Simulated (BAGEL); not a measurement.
# BH2SF3 (SMILES FB(F)(F)<-S) at HF/3-21G (density fitting with qzvpp-jkfit)

Aim: the vertical ionisation energy of BH2SF3 at HF/3-21G (density fitting with qzvpp-jkfit), from 2 runs. 

Program for the calculation: BAGEL 1.2.2.

3 further runs of the same task are left out: 1 that didn't finish, 2 set aside as unsound or not needed.

## 1. Starting point

BH2SF3: 7 atoms, total charge 0, spin state singlet. SMILES: `FB(F)(F)<-S`. The shape is that of a GFN1-xTB optimisation.

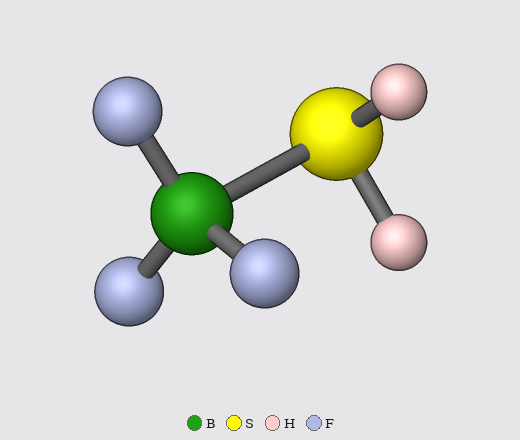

The structure, seen from a chosen angle (boron green, sulfur yellow, hydrogen pink, fluorine light blue).

## 2. A single-point energy at HF/3-21G (density fitting with qzvpp-jkfit)

Input file calc.json:

```json
{ "bagel": [

{
  "title": "molecule",
  "basis": "3-21g",
  "df_basis": "qzvpp-jkfit",
  "angstrom": true,
  "geometry": [
    { "atom": "B", "xyz": [    0.135430,   -0.230720,   -0.796670 ] },
    { "atom": "S", "xyz": [    0.136880,   -0.228920,    1.323770 ] },
    { "atom": "H", "xyz": [    0.508310,    1.035360,    1.364030 ] },
    { "atom": "H", "xyz": [   -1.149920,    0.054840,    1.366730 ] },
    { "atom": "F", "xyz": [    1.445120,   -0.207810,   -1.113810 ] },
    { "atom": "F", "xyz": [   -0.535730,    0.930590,   -1.032790 ] },
    { "atom": "F", "xyz": [   -0.540080,   -1.353340,   -1.111250 ] }
  ]
},
{ "title": "hf" },
{ "title": "print", "file": "orbitals.molden", "orbitals": true }

]}
```

On the command line:

```
BAGEL_NUM_THREADS=1 BAGEL calc.json > calc.out
```

Log:

```text
* using 1 threads per process

  ===============================================================
  ===============================================================

  *** Geometry ***

  { "atom" : "B", "xyz" : [      0.255926,     -0.435998,     -1.505488 ] },
  { "atom" : "S", "xyz" : [      0.258666,     -0.432596,      2.501563 ] },
  { "atom" : "H", "xyz" : [      0.960567,      1.956547,      2.577643 ] },
  { "atom" : "H", "xyz" : [     -2.173034,      0.103633,      2.582745 ] },
  { "atom" : "F", "xyz" : [      2.730881,     -0.392704,     -2.104796 ] },
  { "atom" : "F", "xyz" : [     -1.012383,      1.758560,     -1.951690 ] },
  { "atom" : "F", "xyz" : [     -1.020603,     -2.557442,     -2.099958 ] },

  Number of auxiliary basis functions:      470

  Since a DF basis is specified, we compute 2- and 3-index integrals:
    o Being stored without compression. Storage requirement is 0.011 GB

  Number of basis functions:       53
  Number of electrons      :       50

    * METHOD: MOLECULE                             0.14

  *** RHF ***

  === Nuclear Repulsion ===
   236.9476060041

      * DIIS with orbital gradients will be used.

  === RHF iteration (3-21g) ===
      0       -717.94980205          0.03021145           0.04
      1       -718.10712190          0.01619334           0.04
      2       -718.15194533          0.00108579           0.04
      3       -718.15257799          0.00019135           0.04
      4       -718.15260578          0.00005030           0.04
      5       -718.15260717          0.00001565           0.04
      6       -718.15260726          0.00000318           0.04
      7       -718.15260726          0.00000084           0.04
      8       -718.15260726          0.00000015           0.04
      9       -718.15260726          0.00000005           0.04
     10       -718.15260726          0.00000002           0.04
     11       -718.15260726          0.00000000           0.04
    * SCF iteration converged.

    * Permanent dipole moment:
           (    0.360574,    -0.612465,    -1.564932) a.u.

    * METHOD: HF                                   0.59

    * METHOD: PRINT                                0.01

  ===============================================================
```

Run time: 0.87 s. Hardware: 1 thread of Arm Neoverse V2, shared host.

## 3. The doublet cation at the same level

Input file job.json:

```json
{ "bagel": [

{
  "title": "molecule",
  "basis": "3-21g",
  "df_basis": "qzvpp-jkfit",
  "angstrom": true,
  "geometry": [
    { "atom": "B", "xyz": [    0.135430,   -0.230720,   -0.796670 ] },
    { "atom": "S", "xyz": [    0.136880,   -0.228920,    1.323770 ] },
    { "atom": "H", "xyz": [    0.508310,    1.035360,    1.364030 ] },
    { "atom": "H", "xyz": [   -1.149920,    0.054840,    1.366730 ] },
    { "atom": "F", "xyz": [    1.445120,   -0.207810,   -1.113810 ] },
    { "atom": "F", "xyz": [   -0.535730,    0.930590,   -1.032790 ] },
    { "atom": "F", "xyz": [   -0.540080,   -1.353340,   -1.111250 ] }
  ]
},
{ "title": "uhf", "charge": 1, "nopen": 1 },
{ "title": "print", "file": "orbitals.molden", "orbitals": true }

]}
```

On the command line:

```
BAGEL_NUM_THREADS=1 BAGEL job.json > job.out
```

Log:

```text
* using 1 threads per process

  ===============================================================
  ===============================================================

  *** Geometry ***

  { "atom" : "B", "xyz" : [      0.255926,     -0.435998,     -1.505488 ] },
  { "atom" : "S", "xyz" : [      0.258666,     -0.432596,      2.501563 ] },
  { "atom" : "H", "xyz" : [      0.960567,      1.956547,      2.577643 ] },
  { "atom" : "H", "xyz" : [     -2.173034,      0.103633,      2.582745 ] },
  { "atom" : "F", "xyz" : [      2.730881,     -0.392704,     -2.104796 ] },
  { "atom" : "F", "xyz" : [     -1.012383,      1.758560,     -1.951690 ] },
  { "atom" : "F", "xyz" : [     -1.020603,     -2.557442,     -2.099958 ] },

  Number of auxiliary basis functions:      470

  Since a DF basis is specified, we compute 2- and 3-index integrals:
    o Being stored without compression. Storage requirement is 0.011 GB

  Number of basis functions:       53
  Number of electrons      :       50

    * METHOD: MOLECULE                             0.14

  *** Open-shell HF ***

  === Nuclear Repulsion ===
   236.9476060041

      * DIIS with orbital gradients will be used.

  === UHF iteration (3-21g) ===
      0       -717.45145363          0.06285703           0.08
      1       -717.64615639          0.03753370           0.08
      2       -717.69086820          0.02160658           0.08
      3       -717.71134791          0.00086676           0.08
      4       -717.71167100          0.00028848           0.08
      5       -717.71172965          0.00012114           0.08
      6       -717.71175205          0.00007371           0.08
      7       -717.71175937          0.00005105           0.08
      8       -717.71176440          0.00003032           0.08
      9       -717.71176568          0.00001154           0.08
     10       -717.71176585          0.00000531           0.08
     11       -717.71176601          0.00000260           0.07
     12       -717.71176612          0.00000099           0.08
     13       -717.71176615          0.00000050           0.08
     14       -717.71176616          0.00000024           0.08
     15       -717.71176616          0.00000014           0.08
     16       -717.71176616          0.00000007           0.08
     17       -717.71176616          0.00000005           0.08
     18       -717.71176616          0.00000003           0.08
     19       -717.71176616          0.00000002           0.08
     20       -717.71176616          0.00000001           0.08
     21       -717.71176616          0.00000001           0.08
    * SCF iteration converged.

    * S^2 (UHF) is 0.7606

    * Permanent dipole moment:
           (    0.459246,    -0.783686,    -3.719630) a.u.

    * METHOD: UHF                                  1.84

    * METHOD: PRINT                                0.00

  ===============================================================
```

It took 2.1 s on 1 thread of Arm Neoverse V2, shared host.

## 4. Outcome

Level: HF/3-21G (density fitting with qzvpp-jkfit).

| quantity | value |
| --- | --- |
| singlet BH2SF3: total energy | -718.15261 Eh |
| singlet BH2SF3: dipole moment | 4.37 D |
| singlet BH2SF3: HOMO energy | -13.05 eV |
| singlet BH2SF3: LUMO energy | 3.63 eV |
| singlet BH2SF3: HOMO–LUMO gap | 16.69 eV |
| doublet cation: total energy | -717.71177 Eh |
| doublet cation: ⟨S²⟩ | 0.761 |
| vertical ionisation energy (to the doublet cation) | 11.996 eV |

In words: The vertical ionisation energy comes to 12.00 eV (277 kcal/mol). −ε(HOMO) before ionisation, 13.05 eV, is 1.06 eV above this ionisation energy.
